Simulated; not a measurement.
# Run report: AcCl2, single-point calculation

The run: single-point calculation of AcCl2 (3 atoms in the cell). Method and program: DFT, PBEsol, plane waves, PAW, no spin polarisation.

The structure was built on a prototype by a generator; it need not be a known phase. Figures and captions count atoms from 1; the log counts them from 0 in places.

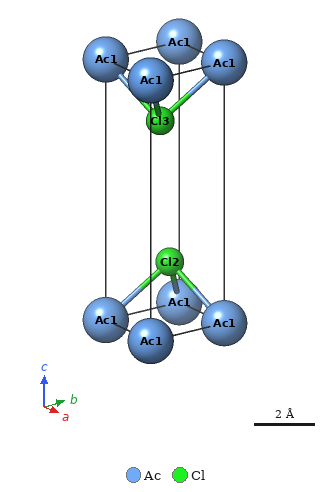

The structure (ball-and-stick view of the cell of the calculation, seen slightly off an axis; atoms are numbered from 1 in the order of the input).

Input file:
```yaml
crystal:
  lattice:
    - [4.030462976336, 7.886758861879e-11, 0.0]
    - [-2.015231488236, 3.49048332648, 0.0]
    - [0.0, 0.0, 8.9460866784]
  atoms:
    - { symbol: Ac, position: [0.0, 0.0, 0.0] }
    - { symbol: Cl, position: [0.3333333333333, 0.6666666666667, 0.2048192215] }
    - { symbol: Cl, position: [0.6666666666667, 0.3333333333333, 0.7951807785] }
basis:
  ecutwfc: 600
  ecutrho_ratio: 5
kpoints:
  mp_grid: { grid: [10, 10, 4], shift: [0.5, 0.5, 0.5] }
hamiltonian:
  xc: pbesol
scf:
  occupations: { method: gaussian, width: 0.05 }
output:
  forces: true
  stress: true
  write_density: true
  write_potential: true
  elf: true
  volumetric_format: npy
```

Launch command:
```bash
dft run input.yaml --threads 4 --pin off --max-ram 4096MiB --backend cpu --events-out ev --progress --plain --runs-dir out
```

Log:
```
Warning: crystal.symmetry: narrowed to the stabiliser of the k-point mesh — unitary ops 12 → 4; excluded 8 operations that carry a point of the 10×10×4 mesh (shift [0.5, 0.5, 0.5]) off the mesh (the run samples exactly the mesh kpoints.mp_grid names, as under crystal.symmetry.detect: false, and its converged state has the mesh's symmetry, not the crystal's; ε∞, the Born charges and the force constants of a linear response (`dielectric:` by the response, `phonons.method: dfpt`) are averaged over those of the crystal's operations that the state keeps within a tolerance, where `mesh_tensors`, `unaveraged_element` or `gamma_mean_max_change_ev_ang2` stands beside them; a row that `dielectric.field_direction` solves alone is averaged likewise, with nothing beside; a Γ-centred mesh of equal divisions is mapped onto itself by every operation and keeps the whole group, as does a half-shifted one under kpoints.further_shifts: images)
Engine: dft, aarch64-unknown-linux-gnu
Pseudopotentials: kind: paw
Pseudopotential: Ac, paw, valence charge 21, recommended cutoff 590 eV (normal), Ac.paw
Pseudopotential: Cl, paw, valence charge 7, recommended cutoff 420 eV (normal), Cl.paw
Functional definition: PBEsol
  exchange = pbesol_x
  correlation = pbesol_c
Crystal: 3 atoms, lattice volume = 125.856 Å³
Basis set: ecut = 600 eV, 4127 PW (Γ), exchange–correlation on 80×80×160 points (8 copies of the dense FFT grid, shifted against one another)
Bands: 22, of which v1, the nominal top of the filled ones, is band 18 counted from 1 (17 counted from 0)
Symmetry: 4 space group operations
k-points: 110 of 400
Non-local potential: Ac, projectors of the file, l = 0: 3, l = 1: 3, l = 2: 3, l = 3: 3
Non-local potential: Cl, projectors of the file, l = 0: 2, l = 1: 2, l = 2: 2
PAW form: soft (Blöchl's): semilocal exchange-correlation on the pseudo side does not see the compensation charge
PAW frozen core: Ac, regenerated for the run's functional, and the local potential with it (the file was generated under x = pbe(κ = 0.804, μ = 0.2195149727645171), c = pbe(β = 0.06672455060314922))
PAW frozen core: Cl, regenerated for the run's functional, and the local potential with it (the file was generated under x = pbe(κ = 0.804, μ = 0.2195149727645171), c = pbe(β = 0.06672455060314922))
PAW one-centre angular grid: Ac, 590 points (default); XC on 64 Gauss nodes
PAW one-centre angular grid: Cl, 110 points (default); XC on 64 Gauss nodes
Initial density: superposition of atomic densities (chi_scale 0.1, normalization cell, long waves kept (reshape's long-wave potential 0.56 eV rms))
Initial wavefunctions: pseudopotential atomic-orbital guess
Functional: x = pbesol(κ = 0.804, μ = 0.12345679012345678), c = pbesol(β = 0.046)
SCF iter   1: F=—  HF=-17993.752467 eV  |F-HF|=—  |Δ(HF+E_count)|=         —  Δρ=9.28e-2  dr2=4.33e1  ethr=3.10e-3  ⟨swp⟩=15.0  Hψ=21001  notcnv=0
preconditioner: auto → LDOS  [metal: Δε(μ)=0.004 eV  Ē_g=6.255 eV  σ=0.050 eV  W_gap=0.05  n_scr=24 (ndim 8)  ℏωp=13.6 eV  f_vac=0.296  D(μ)=7.42/eV (n_scr^D=68)  β→1.0]
SCF iter   2: F=—  HF=-17986.936556 eV  |F-HF|=—  |Δ(HF+E_count)|=    6.82e0  Δρ=5.80e-2  dr2=5.68e0  ethr=3.10e-3  ⟨swp⟩=4.0  Hψ=6498  notcnv=0  defer=8
SCF iter   3: F=—  HF=-17985.959872 eV  |F-HF|=—  |Δ(HF+E_count)|=   9.77e-1  Δρ=2.97e-2  dr2=1.96e0  ethr=3.10e-3  ⟨swp⟩=5.8  Hψ=7602  notcnv=0  defer=29
SCF iter   4: F=—  HF=-17985.961416 eV  |F-HF|=—  |Δ(HF+E_count)|=   1.54e-3  Δρ=1.26e-2  dr2=3.17e-1  ethr=3.10e-3  ⟨swp⟩=5.2  Hψ=5037  notcnv=0  defer=39
SCF iter   5: F=—  HF=-17985.916339 eV  |F-HF|=—  |Δ(HF+E_count)|=   4.51e-2  Δρ=5.09e-3  dr2=4.82e-2  ethr=9.06e-4  ⟨swp⟩=5.5  Hψ=5376  notcnv=0  defer=36
SCF iter   6: F=—  HF=-17985.903203 eV  |F-HF|=—  |Δ(HF+E_count)|=   1.31e-2  Δρ=9.57e-4  dr2=1.07e-3  ethr=1.38e-4  ⟨swp⟩=4.5  Hψ=4842  notcnv=0  defer=36
SCF iter   7: F=—  HF=-17985.903607 eV  |F-HF|=—  |Δ(HF+E_count)|=   4.04e-4  Δρ=1.76e-4  dr2=2.71e-5  ethr=3.05e-6  ⟨swp⟩=2.0  Hψ=3989  notcnv=0  defer=32
SCF iter   8: F=—  HF=-17985.903622 eV  |F-HF|=—  |Δ(HF+E_count)|=   1.47e-5  Δρ=5.61e-5  dr2=5.47e-6  ethr=7.73e-8  ⟨swp⟩=2.0  Hψ=3746  notcnv=0  defer=32
SCF iter   9: F=—  HF=-17985.903621 eV  |F-HF|=—  |Δ(HF+E_count)|=   8.44e-7  Δρ=1.56e-5  dr2=3.30e-7  ethr=1.56e-8  ⟨swp⟩=2.0  Hψ=3166  notcnv=0  defer=32
SCF iter  10: F=-17985.903621 eV  HF=-17985.903621 eV  |F-HF|=5.77e-9  |Δ(HF+E_count)|=   1.79e-7  Δρ=3.42e-6  dr2=1.93e-8  ethr=2.86e-10  ⟨swp⟩=20.3  Hψ=27604  notcnv=0
SCF 1 converged in 10 iterations: F = -17985.903621 eV  dr2 = 1.93e-8
  greatest PAW one-centre occupation: 0.994 electrons in one spin orbital (limit 2), on the Ac atom at site 0 (counted from 0), in its partial waves of l = 2
```

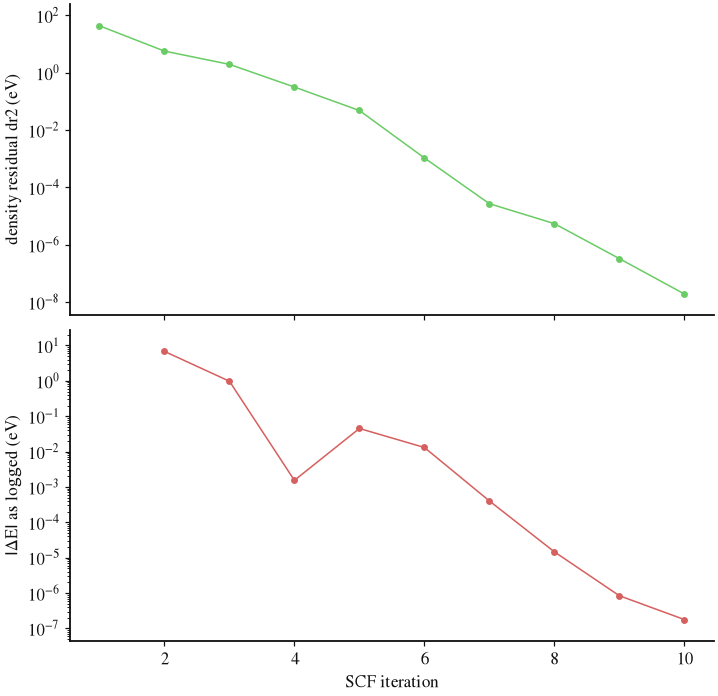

Convergence of the self-consistent field: density residual dr2 and size of the energy change against the SCF iteration. The residual falls at every step.

```
WARN: The input density's exchange-correlation potential varies sharply where the density is thin. Do not read a vacuum level from v_tot or v_xc, or from such a field of the output density. On a cell that repeats whose density bears no net charge and no dipole along the vacuum's axis use v_es (v_loc + v_h of the components); under efield.dipole_correction with no amplitude use v_es + v_field, which holds any external_charges[].barrier, or the levels of the report's work_function block, which leave it out; under a non-zero efield.amplitude the vacuum is tilted and has no level; on a cell that repeats and bears such a dipole with no correction it is tilted too, and efield.dipole_correction with no amplitude gives each side of its ramp a level where efield: is served; in a cell that repeats whose density bears a net charge (total_charge, or a fill off its count) it is curved and has none; of a slab under crystal.periodic whose density bears no net charge use v_es, which has a level on each side, short of where the two are joined; of another it falls or rises all the way out and has none; of a slab beside external_charges read slab_vacuum_level instead, which it has where they leave it neutral. The grid or the basis barely resolves most such structure, and the values can differ between equally converged runs; as a rule a tighter scf.convergence.dr2_threshold does not remove it. Where the density itself ripples (under the LDA too) a higher basis.ecutwfc lessens it. The files hold the spikes' plane waves up to the density's cutoff. Files: v_tot and the like, and their columns of v_z.tsv (output.write_potential); v_xc and the like, and their columns of v_comp_z.tsv (output.write_potential_components); where files of the output density stand in their place, no point of their own thin density is over the threshold below, and this is of outcome.potential() and, of a run that writes arrays (npy), the arrays of these names. Measured: with its Gaussian average of σ = 0.25 Å subtracted twice, the exchange-correlation potential is over 0.1 eV at 8552 of the grid points where the equally averaged density (valence and model cores) is under 1e-3 e/Å³, and 2.15 eV at the most among them, at an averaged density of 3.0e-4 e/Å³. See output.write_potential in the manual, Limitations
SCF converged after 10 iterations
Free energy (F): -17985.903621 eV
Harris-Foulkes:  -17985.903621 eV  (|F-HF|=5.77e-9)
Internal energy: -17985.902043 eV  (E = F + TS)
E sigma→0 (E₀):  -17985.902832 eV
Entropy (-TS):   -0.001579 eV (-0.526 meV/atom)
Fermi energy:    5.631694 eV
--- Per-component energies (eV) ---
  E_band       = -854.394464
  E_kinetic    = 720.353606
  E_local      = -6796.056480  (includes V_loc(G=0)·N_el)
  E_nonlocal   = 691.886754
  E_hartree    = 2714.329100
  E_xc         = -826.104617
  E_vxc        = -467.122771  (∫ρ·V_xc dr)
  E_paw        = -12762.833866  (= ΣΔE_a)
  E_vpaw       = -432.104629  (= ΣTr[D̂ρ^β])
  E_aug_tail   = 0.000693  (compensation charges beyond the density's cutoff)
  E_ewald      = -1727.871905
  E_core_change = 0.394673  (= ΣΔE_core)
  E_smearing   = -0.001579  (= −TS)
  E_closure    = 0.000000  (closes the sum)
  Σ components = -17985.903621   (vs F -17985.903621, Δ=0.00e0)
--- Forces (eV/Å), atoms counted from 1 ---
  atom   1  Ac     0.00000000     0.00000000     0.00000000
  atom   2  Cl     0.00625994    -0.00361418     0.00104638
  atom   3  Cl    -0.00625994     0.00361418    -0.00104638
  max |Σ_I F_I| component: 3.47e-18 eV/Å
--- Stress (GPa, compression-positive) ---
        0.018966      -0.104042       0.029249
       -0.104042      -0.101172      -0.016887
        0.029248      -0.016886      -0.016216
  P = ⅓ Tr σ = -0.0328 GPa (-0.328 kbar)
--- Band table (eV; the first three rows and the last of 110) ---
  k-point 0: bands = ["-69.5570", "-69.5547", "-69.5509", "-69.5415", "-69.5391", "-30.4872", "-12.3094", "-11.5137", "-9.9013", "-9.8581", "-9.1144", "-0.5316", "0.1305", "0.3263", "0.6929", "0.7727", "0.8778", "5.8330", "6.6865", "7.1397", "7.2313", "8.1522"]
  k-point 1: bands = ["-69.5570", "-69.5547", "-69.5509", "-69.5415", "-69.5391", "-30.4872", "-12.3099", "-11.5129", "-9.9013", "-9.8580", "-9.1150", "-0.5120", "0.1160", "0.3265", "0.6743", "0.7744", "0.8774", "5.9132", "6.6823", "7.1697", "7.2940", "8.1123"]
  k-point 2: bands = ["-69.5570", "-69.5547", "-69.5509", "-69.5415", "-69.5391", "-30.4737", "-12.1797", "-11.7120", "-9.9694", "-9.8092", "-9.2732", "-0.3216", "-0.0446", "0.2704", "0.5201", "0.8311", "0.8604", "5.9235", "6.3063", "7.4697", "7.7189", "8.4691"]
  k-point 109: bands = ["-69.5570", "-69.5547", "-69.5508", "-69.5415", "-69.5389", "-30.4300", "-12.3470", "-11.3963", "-10.3629", "-10.1456", "-9.4195", "-0.6818", "-0.1118", "0.2006", "0.4820", "0.8143", "0.8832", "5.0101", "8.1272", "8.9981", "9.1202", "9.2063"]
```

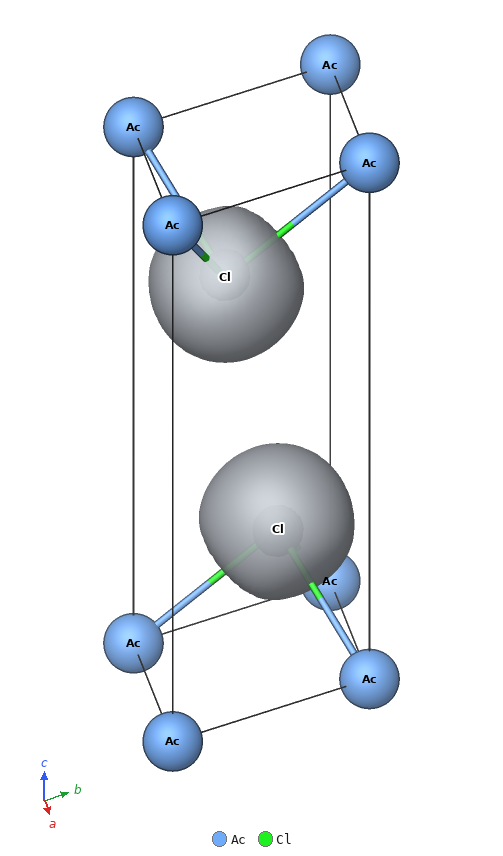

Isosurface of the ELF at 0.7 (grey), seen at an oblique angle. Only the valence region is drawn (cores and ρ < 0.01 e/Å³ removed). Sticks mark near contacts. The outline is the cell set on symmetry axes. Values along the shortest contacts: Ac–Cl (2.96 Å): the ELF peaks at about 0.85 in the valence shell of Cl, 0.8 Å from its nucleus, and drops to about 0.15 between the two atoms (a polar contact without a shared pair, in a metal). The fields are those of the smooth PAW valence density.

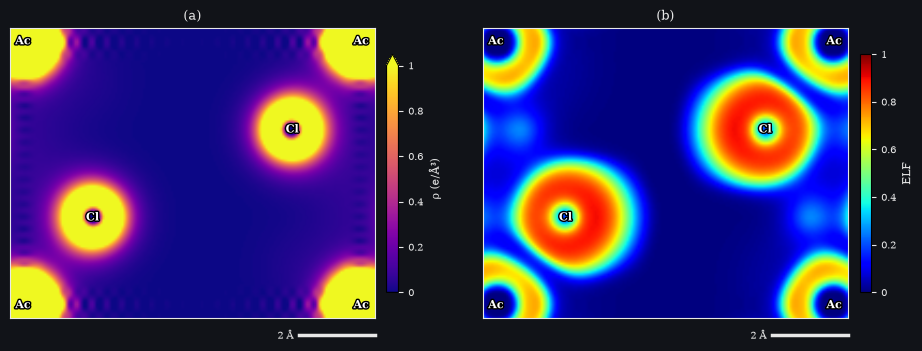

(a) valence pseudo-density; (b) electron localisation function on the (110) plane of the conventional cell. The section cuts through Ac and Cl sites. Ac–Cl (2.96 Å): ρ is about 0.24 e/Å³ halfway; the ELF peaks at about 0.85 in the valence shell of Cl, 0.8 Å from its nucleus, and drops to about 0.15 between the two atoms; a polar contact without a shared pair, in a metal. The density dies away to nearly zero in the voids. The strong features right at Ac lie inside the PAW spheres (semicore, d or f shells) and say nothing about bonding.

Summary:

```tsv
quantity	value
outcome	converged
space group (tolerance 0.01 Å)	P-3m1 (164)
electrons treated	35
free energy	−17985.9036 eV
Fermi energy	5.632 eV
pressure	−0.03 GPa
largest force (length of the vector)	0.007 eV/Å
hardware	4 threads of an Arm (aarch64) CPU, shared host
wall time	12 s (CPU time 46 s)
peak memory	0.92 GiB
```

Remarks:

Settings chosen away from the usual ones: kpoints.mp_grid.shift = [0.5, 0.5, 0.5]. The program warns: the k-point mesh lowers the symmetry that the run can use; the exchange-correlation potential is rough where the density is thin. Spin–orbit coupling is left out, which matters for Ac. The cell holds an odd number of electrons but the run has no spin polarisation, so it comes out as a metal.
